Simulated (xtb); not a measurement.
# Run report: GaHCl₂, frequency calculation

- system: GaHCl₂, SMILES [Cl][GaH][Cl]
- method: GFN2-xTB (xtb 6.7.1)

The geometry was optimised with GFN2-xTB.

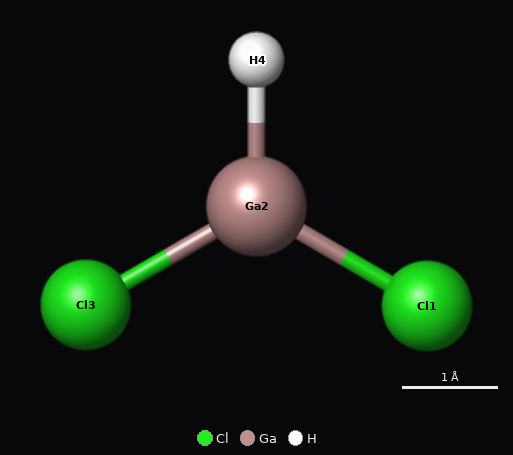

*The structure as given in the input (ball-and-stick view, seen on its broad side; atoms are numbered from 1 in the order of the input). Sticks mark near contacts.*

Bond lengths as drawn: Cl–Ga 2.08 Å and Ga–H 1.55 Å.

### The input (struc.xyz)
```
4
Cl2GaH
Cl    -1.920890    -0.062594    -0.569183
Ga     0.081535     0.103892    -0.023291
Cl     1.052163    -1.543759     0.800453
H      0.842692     1.442162    -0.228279
```

### File .CHRG
```
0
```

### File .UHF
```
0
```

### File detailed.inp
```
$hess
   sccacc=10
$end
```

Hardware: 1 thread of Intel Xeon @ 2.70GHz, 189 GiB of memory available, shared host.

Command:
```bash
xtb struc.xyz --input detailed.inp --hess --parallel 1 | tee xtb.out
```

### Output
```
* xtb version 6.7.1
   ID    Z sym.   atoms
    1   17 Cl     1, 3
    2   31 Ga     2
    3    1 H      4

           -------------------------------------------------
          |                Calculation Setup                |
           -------------------------------------------------

          program call               : xtb struc.xyz --input detailed.inp --hess --parallel 1
          coordinate file            : struc.xyz
          omp threads                :                     1

           -------------------------------------------------
          |                 G F N 2 - x T B                 |
           -------------------------------------------------

      * Hamiltonian:
        H0-scaling (s, p, d)           1.850000    2.230000    2.230000
        zeta-weighting                 0.500000
      * Dispersion:
        s8                             2.700000
        a1                             0.520000
        a2                             5.000000
        s9                             5.000000
      * Repulsion:
        kExp                           1.500000    1.000000
        rExp                           1.000000
      * Coulomb:
        alpha                          2.000000
        third order                    shell-resolved
        anisotropic                    true
        a3                             3.000000
        a5                             4.000000
        cn-shift                       1.200000
        cn-exp                         4.000000
        max-rad                        5.000000

          ...................................................
          :                      SETUP                      :
          :.................................................:
          :  # basis functions                  31          :
          :  # atomic orbitals                  28          :
          :  # shells                           10          :
          :  # electrons                        18          :
          :  max. iterations                   250          :
          :  Hamiltonian                  GFN2-xTB          :
          :  restarted?                      false          :
          :  GBSA solvation                  false          :
          :  PC potential                    false          :
          :  electronic temp.          300.0000000     K    :
          :  accuracy                    1.0000000          :
          :  -> integral cutoff          0.2500000E+02      :
          :  -> integral neglect         0.1000000E-07      :
          :  -> SCF convergence          0.1000000E-05 Eh   :
          :  -> wf. convergence          0.1000000E-03 e    :
          :  Broyden damping             0.4000000          :
          :  net charge                          0          :
          :  unpaired electrons                  0          :
          ...................................................

 iter      E             dE          RMSdq      gap      omega  full diag
   1    -10.9105657 -0.109106E+02  0.234E+01    5.24       0.0  T
   2    -10.9426116 -0.320459E-01  0.138E+01    4.77       1.0  T
   3    -10.9428069 -0.195286E-03  0.161E+00    4.82       1.0  T
   4    -10.9433213 -0.514391E-03  0.443E-01    4.84       1.0  T
   5    -10.9433258 -0.449822E-05  0.886E-02    4.81       1.0  T
   6    -10.9433232  0.256518E-05  0.674E-02    4.83       1.0  T
   7    -10.9433310 -0.776546E-05  0.137E-02    4.82       3.7  T
   8    -10.9433311 -0.144278E-06  0.561E-03    4.82       8.9  T
   9    -10.9433311  0.152262E-07  0.595E-03    4.82       8.4  T
  10    -10.9433312 -0.551141E-07  0.621E-04    4.82      80.5  T
  11    -10.9433312 -0.181041E-09  0.364E-04    4.82     137.2  T

   *** convergence criteria satisfied after 11 iterations ***

         #    Occupation            Energy/Eh            Energy/eV
      -------------------------------------------------------------
         1        2.0000           -1.0765455             -29.2943
       ...           ...                  ...                  ...
         3        2.0000           -0.5979230             -16.2703
         4        2.0000           -0.4734977             -12.8845
         5        2.0000           -0.4726322             -12.8610
         6        2.0000           -0.4642295             -12.6323
         7        2.0000           -0.4627632             -12.5924
         8        2.0000           -0.4543969             -12.3648
         9        2.0000           -0.4507763             -12.2662 (HOMO)
        10                         -0.2736541              -7.4465 (LUMO)
        11                         -0.1847953              -5.0285
        12                         -0.0654707              -1.7815
        13                         -0.0376968              -1.0258
        14                         -0.0222606              -0.6057
       ...                                ...                  ...
        28                          1.3910358              37.8520
      -------------------------------------------------------------
                  HL-Gap            0.1771222 Eh            4.8197 eV
             Fermi-level           -0.3622152 Eh           -9.8564 eV

 SCC (total)                   0 d,  0 h,  0 min,  0.005 sec
 SCC setup                      ...        0 min,  0.000 sec (  1.792%)
 Dispersion                     ...        0 min,  0.000 sec (  0.550%)
 classical contributions        ...        0 min,  0.000 sec (  0.218%)
 integral evaluation            ...        0 min,  0.001 sec ( 19.322%)
 iterations                     ...        0 min,  0.002 sec ( 48.927%)
 molecular gradient             ...        0 min,  0.001 sec ( 26.561%)
 printout                       ...        0 min,  0.000 sec (  2.426%)

         :::::::::::::::::::::::::::::::::::::::::::::::::::::
         ::                     SUMMARY                     ::
         :::::::::::::::::::::::::::::::::::::::::::::::::::::
         :: total energy             -10.930630308941 Eh    ::
         :: gradient norm              0.000012459744 Eh/a0 ::
         :: HOMO-LUMO gap              4.819739234953 eV    ::
         ::.................................................::
         :: SCC energy               -10.943330747489 Eh    ::
         :: -> isotropic ES            0.015565662675 Eh    ::
         :: -> anisotropic ES          0.000575795465 Eh    ::
         :: -> anisotropic XC         -0.000336048830 Eh    ::
         :: -> dispersion             -0.002487457741 Eh    ::
         :: repulsion energy           0.012700438548 Eh    ::
         :: add. restraining           0.000000000000 Eh    ::
         :: total charge               0.000000000000 e     ::
         :::::::::::::::::::::::::::::::::::::::::::::::::::::

           -------------------------------------------------
          |                Numerical Hessian                |
           -------------------------------------------------
step length          :   0.00500
SCC accuracy         :  10.00000
Hessian scale factor :   1.00000
frozen atoms in %    :   0.00000    0
RMS gradient         :   0.00001
estimated CPU  time      0.00 min

writing file <hessian>.

 projected vibrational frequencies (cm⁻¹)
eigval :       -0.00    -0.00    -0.00     0.00     0.00     0.00
eigval :      111.05   355.71   358.68   403.36   517.81  1659.58
           -------------------------------------------------
          |                Property Printout                |
           -------------------------------------------------

    * Orbital Energies and Occupations

         #    Occupation            Energy/Eh            Energy/eV
      -------------------------------------------------------------
         1        2.0000           -1.0765457             -29.2943
         2        2.0000           -1.0746624             -29.2431
         3        2.0000           -0.5979203             -16.2702
         4        2.0000           -0.4734978             -12.8845
         5        2.0000           -0.4726323             -12.8610
         6        2.0000           -0.4642297             -12.6323
         7        2.0000           -0.4627634             -12.5924
         8        2.0000           -0.4543971             -12.3648
         9        2.0000           -0.4507765             -12.2663 (HOMO)
        10                         -0.2736533              -7.4465 (LUMO)
        11                         -0.1847945              -5.0285
        12                         -0.0654709              -1.7816
        13                         -0.0376964              -1.0258
        14                         -0.0222608              -0.6057
        15                         -0.0032153              -0.0875
        16                          0.0006706               0.0182
        17                          0.0012025               0.0327
        18                          0.0019715               0.0536
        19                          0.0020017               0.0545
        20                          0.0029411               0.0800
       ...                                ...                  ...
        28                          1.3910362              37.8520
      -------------------------------------------------------------
                  HL-Gap            0.1771232 Eh            4.8198 eV
             Fermi-level           -0.3622149 Eh           -9.8564 eV

     #   Z          covCN         q      C6AA      α(0)
     1  17 Cl       0.793    -0.051   100.608    15.344
     2  31 Ga       2.491     0.066   217.070    33.040
     3  17 Cl       0.793    -0.051   100.608    15.344
     4   1 H        0.905     0.035     2.527     2.487

 Mol. C6AA /au·bohr⁶  :       1291.097555
 Mol. C8AA /au·bohr⁸  :      82696.686638
 Mol. α(0) /au        :         66.214978

Wiberg/Mayer (AO) data.
largest (>0.10) Wiberg bond orders for each atom

 ---------------------------------------------------------------------------
     #   Z sym  total        # sym  WBO       # sym  WBO       # sym  WBO
 ---------------------------------------------------------------------------
     1  17 Cl   1.583 --     2 Ga   1.359     4 H    0.129
     2  31 Ga   3.458 --     1 Cl   1.359     3 Cl   1.359     4 H    0.740
     3  17 Cl   1.583 --     2 Ga   1.359     4 H    0.129
     4   1 H    0.999 --     2 Ga   0.740     1 Cl   0.129     3 Cl   0.129
 ---------------------------------------------------------------------------

Topologies differ in total number of bonds
Writing topology from bond orders to xtbtopo.mol

molecular dipole:
                 x           y           z       tot (Debye)
 q only:        0.148       0.260      -0.040
   full:        0.211       0.371      -0.057       1.095
molecular quadrupole (traceless):
                xx          xy          yy          xz          yz          zz
 q only:       -0.607       0.635       0.300      -0.560       0.263       0.306
  q+dip:       -0.725       1.147       0.779      -0.651       0.135      -0.054
   full:       -2.376       0.829      -0.570      -2.243       1.773       2.946

           -------------------------------------------------
          |               Frequency Printout                |
           -------------------------------------------------
 projected vibrational frequencies (cm⁻¹)
eigval :       -0.00    -0.00    -0.00     0.00     0.00     0.00
eigval :      111.05   355.71   358.68   403.36   517.81  1659.58
 reduced masses (amu)
   1: 53.06   2: 47.52   3: 43.19   4: 37.81   5: 44.50   6: 49.55   7: 45.41   8:  7.40
   9: 42.21  10: 50.29  11:  2.02  12:  1.93
 IR intensities (km·mol⁻¹)
   1:  1.16   2:  0.01   3:  0.02   4:  0.09   5:  0.11   6:  0.11   7:  7.39   8: 27.46
   9: 20.34  10: 91.98  11:238.74  12:296.53
 Raman intensities (Ä⁴*amu⁻¹)
   1:  0.00   2:  0.00   3:  0.00   4:  0.00   5:  0.00   6:  0.00   7:  0.00   8:  0.00
   9:  0.00  10:  0.00  11:  0.00  12:  0.00
 output can be read by thermo (or use thermo option).
 writing <g98.out> molden fake output.
 recommended (thermochemical) frequency scaling factor: 1.0
Molecule has the following symmetry elements: (C2) 2*(sigma)
It seems to be the C2v point group
           -------------------------------------------------
          |             Thermodynamic Functions             |
           -------------------------------------------------

c2v symmetry found (for desy threshold:  0.10E+00) used in thermo

          ...................................................
          :                      SETUP                      :
          :.................................................:
          :  # frequencies                           6      :
          :  # imaginary freq.                       0      :
          :  linear?                             false      :
          :  only rotor calc.                    false      :
          :  symmetry                              c2v      :
          :  rotational number                       2      :
          :  scaling factor                  1.0000000      :
          :  rotor cutoff                   50.0000000 cm⁻¹ :
          :  imag. cutoff                  -20.0000000 cm⁻¹ :
          :.................................................:

    mode    ω/cm⁻¹     T·S(HO)/kcal·mol⁻¹    T·S(FR)/kcal·mol⁻¹   T·S(vib)
   ------------------------------------------------------------------------
       1    111.05    -0.96911 ( 96.05%)    -0.81991 (  3.95%)    -0.96322
   ------------------------------------------------------------------------

   temp. (K)  partition function   enthalpy   heat capacity  entropy
                                   cal/mol     cal/K/mol   cal/K/mol   J/K/mol
 298.15  VIB   4.54                 1217.626      7.739      7.071
         ROT  0.627E+05              888.752      2.981     24.933
         INT  0.285E+06             2106.378     10.720     32.005
         TR   0.163E+28             1481.254      4.968     40.737
         TOT                        3587.6323    15.6884    72.7416   304.3510

       T/K    H(0)-H(T)+PV         H(T)/Eh          T*S/Eh         G(T)/Eh
   ------------------------------------------------------------------------
    298.15    0.571726E-02    0.134771E-01    0.345619E-01   -0.210848E-01
   ------------------------------------------------------------------------

         :::::::::::::::::::::::::::::::::::::::::::::::::::::
         ::                  THERMODYNAMIC                  ::
         :::::::::::::::::::::::::::::::::::::::::::::::::::::
         :: total free energy         -10.951715061310 Eh   ::
         ::.................................................::
         :: total energy              -10.930630309043 Eh   ::
         :: zero point energy           0.007759890871 Eh   ::
         :: G(RRHO) w/o ZPVE           -0.028844643138 Eh   ::
         :: G(RRHO) contrib.           -0.021084752266 Eh   ::
         :::::::::::::::::::::::::::::::::::::::::::::::::::::

           -------------------------------------------------
          | TOTAL ENERGY              -10.930630309043 Eh   |
          | TOTAL ENTHALPY            -10.917153162145 Eh   |
          | TOTAL FREE ENERGY         -10.951715061310 Eh   |
          | GRADIENT NORM               0.000011499679 Eh/α |
          | HOMO-LUMO GAP               4.819767841979 eV   |
           -------------------------------------------------

------------------------------------------------------------------------
------------------------------------------------------------------------
 total:
 *  cpu-time:     0 d,  0 h,  0 min,  0.106 sec
 * ratio c/w:     0.999 speedup
 SCF:
 *  cpu-time:     0 d,  0 h,  0 min,  0.005 sec
 * ratio c/w:     1.000 speedup
 analytical hessian:
 *  cpu-time:     0 d,  0 h,  0 min,  0.088 sec
 * ratio c/w:     0.999 speedup
```

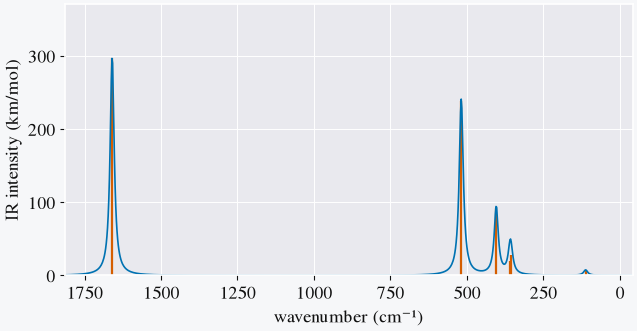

*Harmonic infrared spectrum, unscaled: sticks (degenerate modes added up, dark ones marked on the axis) with a Lorentzian envelope of 16 cm⁻¹ full width, scaled to the tallest stick.*

6 modes from 111 to 1660 cm⁻¹, none imaginary. The strongest line is at 1660 cm⁻¹ (297 km/mol). All modes, in cm⁻¹ (km/mol): 111 (7.4), 356 (27), 359 (20), 403 (92), 518 (239), 1660 (297).

### Summary

| quantity | value |
| --- | --- |
| outcome | converged |
| electrons treated | 18 |
| total energy | −10.930630 hartree |
| dispersion energy | −0.002487 hartree |
| basis functions | 31 |
| HOMO | −12.27 eV |
| LUMO | −7.45 eV |
| zero-point energy | 0.007760 hartree |
| dipole moment | 1.09 D |
| wavenumbers, lowest and highest | 111 and 1660 cm⁻¹ |
| peak memory | 0.071 GiB |

Settings chosen away from the usual ones: method = gfn2-xtb; task = frequencies; x = {"hess_scc_accuracy": 10}; geo = {"prev": "A"}. These settings are looser than, or depart from, a standard set-up, so the numbers are not reference values for this system.
